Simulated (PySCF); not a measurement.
# NMR shielding calculation of C4H12OSi2

System: C4H12OSi2.
Method: GIAO LC-wPBE/pcSseg-1 NMR shielding, non-relativistic, gas phase (PySCF 2.14.0).

The run did not end well. The geometry comes from this level: GFN2-xTB.

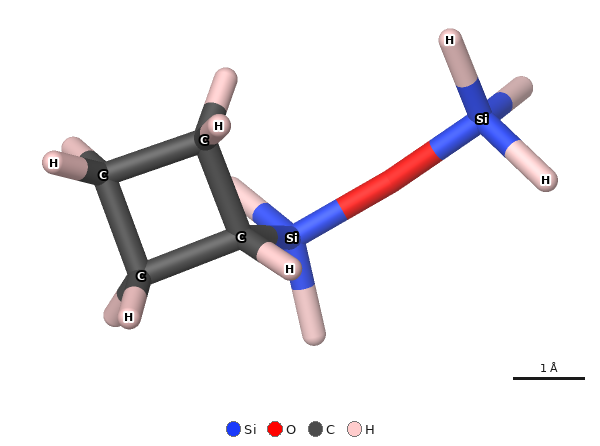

Fig. 1: The input geometry (stick view, seen at a tilt).

Input
```
{"job": {"kind": "nmr", "xc": "LC-wPBE", "basis": "pcSseg-1", "pop": false, "scf": {"diis": false, "max_cycle": 53}}, "charge": 0, "multiplicity": 1}
Si    -3.299790     0.163531     0.437479
O     -2.061312    -0.736286    -0.084662
Si    -0.618956    -1.246197    -0.618335
C      0.521568     0.240065    -0.913352
C      1.984488    -0.130130    -1.223962
C      2.375032     0.288303     0.198556
C      1.003098     0.952251     0.368603
H     -2.777366     1.155565     1.377126
H     -4.207347    -0.782446     1.081458
H     -3.894654     0.805316    -0.733711
H     -0.102622    -2.118926     0.436901
H     -0.878628    -1.964701    -1.866734
H      0.079741     0.919761    -1.646181
H      2.431786     0.505124    -1.987511
H      2.172774    -1.170775    -1.483418
H      3.239875     0.944210     0.285084
H      2.512084    -0.564023     0.861194
H      0.467365     0.712637     1.286074
H      1.043060     2.035972     0.263421
```

The first line tells a small driver script what to run in PySCF; the rest is the geometry in Å.

Run as:
```bash
OMP_NUM_THREADS=1 python <driver script> task.json out
```

What the program printed
```
final grid: 144360 points
cycle   1  E = -813.4228769971  dE =  1.031e+00  |g| = 7.629e-01  |ddm| = 3.829e+00
cycle   2  E = -813.4155043686  dE =  7.373e-03  |g| = 8.483e-01  |ddm| = 1.009e+00
cycle   3  E = -813.3906088344  dE =  2.490e-02  |g| = 9.950e-01  |ddm| = 9.621e-01
cycle   4  E = -813.3221477299  dE =  6.846e-02  |g| = 1.121e+00  |ddm| = 1.195e+00
cycle   5  E = -813.2781391895  dE =  4.401e-02  |g| = 1.335e+00  |ddm| = 1.310e+00
cycle   6  E = -813.1313236390  dE =  1.468e-01  |g| = 1.510e+00  |ddm| = 1.694e+00
cycle   7  E = -813.0568941262  dE =  7.443e-02  |g| = 1.832e+00  |ddm| = 1.849e+00
cycle   8  E = -812.6902289251  dE =  3.667e-01  |g| = 2.100e+00  |ddm| = 2.660e+00
cycle   9  E = -812.5546125535  dE =  1.356e-01  |g| = 2.629e+00  |ddm| = 2.870e+00
cycle  10  E = -811.2448208455  dE =  1.310e+00  |g| = 3.149e+00  |ddm| = 5.668e+00
cycle  11  E = -810.7195909343  dE =  5.252e-01  |g| = 4.345e+00  |ddm| = 6.009e+00
cycle  12  E = -801.2944683939  dE =  9.425e+00  |g| = 4.584e+00  |ddm| = 1.706e+01
cycle  13  E = -674.7479207282  dE =  1.265e+02  |g| = 2.134e+01  |ddm| = 2.180e+01
cycle  14  E = -368.3415088074  dE =  3.064e+02  |g| = 2.792e+01  |ddm| = 3.063e+01
cycle  15  E = -319.2349239417  dE =  4.911e+01  |g| = 3.266e+01  |ddm| = 4.273e+01
cycle  16  E = -151.5473016381  dE =  1.677e+02  |g| = 2.767e+01  |ddm| = 3.913e+01
cycle  17  E = -277.7303386723  dE = -1.262e+02  |g| = 3.602e+01  |ddm| = 4.465e+01
cycle  18  E = -150.1829740801  dE =  1.275e+02  |g| = 2.771e+01  |ddm| = 4.478e+01
cycle  19  E = -277.7285872287  dE = -1.275e+02  |g| = 3.605e+01  |ddm| = 4.489e+01
cycle  20  E = -150.1622359069  dE =  1.276e+02  |g| = 2.771e+01  |ddm| = 4.490e+01
cycle  21  E = -277.7285176903  dE = -1.276e+02  |g| = 3.605e+01  |ddm| = 4.490e+01
cycle  22  E = -150.1619270309  dE =  1.276e+02  |g| = 2.771e+01  |ddm| = 4.490e+01
cycle  23  E = -277.7285152603  dE = -1.276e+02  |g| = 3.605e+01  |ddm| = 4.490e+01
cycle  24  E = -150.1619224808  dE =  1.276e+02  |g| = 2.771e+01  |ddm| = 4.490e+01
cycle  25  E = -277.7285152104  dE = -1.276e+02  |g| = 3.605e+01  |ddm| = 4.490e+01
cycle  26  E = -150.1619224139  dE =  1.276e+02  |g| = 2.771e+01  |ddm| = 4.490e+01
cycle  27  E = -277.7285152094  dE = -1.276e+02  |g| = 3.605e+01  |ddm| = 4.490e+01
cycle  28  E = -150.1619224129  dE =  1.276e+02  |g| = 2.771e+01  |ddm| = 4.490e+01
cycle  29  E = -277.7285152094  dE = -1.276e+02  |g| = 3.605e+01  |ddm| = 4.490e+01
cycle  30  E = -150.1619224129  dE =  1.276e+02  |g| = 2.771e+01  |ddm| = 4.490e+01
cycle  31  E = -277.7285152094  dE = -1.276e+02  |g| = 3.605e+01  |ddm| = 4.490e+01
cycle  32  E = -150.1619224131  dE =  1.276e+02  |g| = 2.771e+01  |ddm| = 4.490e+01
cycle  33  E = -277.7285152096  dE = -1.276e+02  |g| = 3.605e+01  |ddm| = 4.490e+01
cycle  34  E = -150.1619224129  dE =  1.276e+02  |g| = 2.771e+01  |ddm| = 4.490e+01
cycle  35  E = -277.7285152094  dE = -1.276e+02  |g| = 3.605e+01  |ddm| = 4.490e+01
cycle  36  E = -150.1619224129  dE =  1.276e+02  |g| = 2.771e+01  |ddm| = 4.490e+01
cycle  37  E = -277.7285152096  dE = -1.276e+02  |g| = 3.605e+01  |ddm| = 4.490e+01
cycle  38  E = -150.1619224130  dE =  1.276e+02  |g| = 2.771e+01  |ddm| = 4.490e+01
cycle  39  E = -277.7285152095  dE = -1.276e+02  |g| = 3.605e+01  |ddm| = 4.490e+01
cycle  40  E = -150.1619224129  dE =  1.276e+02  |g| = 2.771e+01  |ddm| = 4.490e+01
cycle  41  E = -277.7285152094  dE = -1.276e+02  |g| = 3.605e+01  |ddm| = 4.490e+01
cycle  42  E = -150.1619224130  dE =  1.276e+02  |g| = 2.771e+01  |ddm| = 4.490e+01
cycle  43  E = -277.7285152095  dE = -1.276e+02  |g| = 3.605e+01  |ddm| = 4.490e+01
cycle  44  E = -150.1619224131  dE =  1.276e+02  |g| = 2.771e+01  |ddm| = 4.490e+01
cycle  45  E = -277.7285152095  dE = -1.276e+02  |g| = 3.605e+01  |ddm| = 4.490e+01
cycle  46  E = -150.1619224131  dE =  1.276e+02  |g| = 2.771e+01  |ddm| = 4.490e+01
cycle  47  E = -277.7285152095  dE = -1.276e+02  |g| = 3.605e+01  |ddm| = 4.490e+01
cycle  48  E = -150.1619224127  dE =  1.276e+02  |g| = 2.771e+01  |ddm| = 4.490e+01
cycle  49  E = -277.7285152095  dE = -1.276e+02  |g| = 3.605e+01  |ddm| = 4.490e+01
cycle  50  E = -150.1619224130  dE =  1.276e+02  |g| = 2.771e+01  |ddm| = 4.490e+01
cycle  51  E = -277.7285152095  dE = -1.276e+02  |g| = 3.605e+01  |ddm| = 4.490e+01
cycle  52  E = -150.1619224130  dE =  1.276e+02  |g| = 2.771e+01  |ddm| = 4.490e+01
cycle  53  E = -277.7285152094  dE = -1.276e+02  |g| = 3.605e+01  |ddm| = 4.490e+01
SCF not converged, last energy = -277.7285152094
```

Outcome

| quantity | value |
| --- | --- |
| outcome | not converged |
| total energy | −277.728515 hartree |
| HOMO | −177.19 eV |
| LUMO | −171.43 eV |
| dipole moment | 619.74 D |
| hardware | 1 CPU thread, shared host |
| wall time | 2 min |
| peak memory | 0.88 GiB |

Diagnosis

Some settings of this run were drawn to be unusual or wrong. The run did not converge. At least one of its steps failed, so the values that rest on that step are not results.

Hardware used: one thread of Arm Neoverse V1. The machine was shared with other jobs.
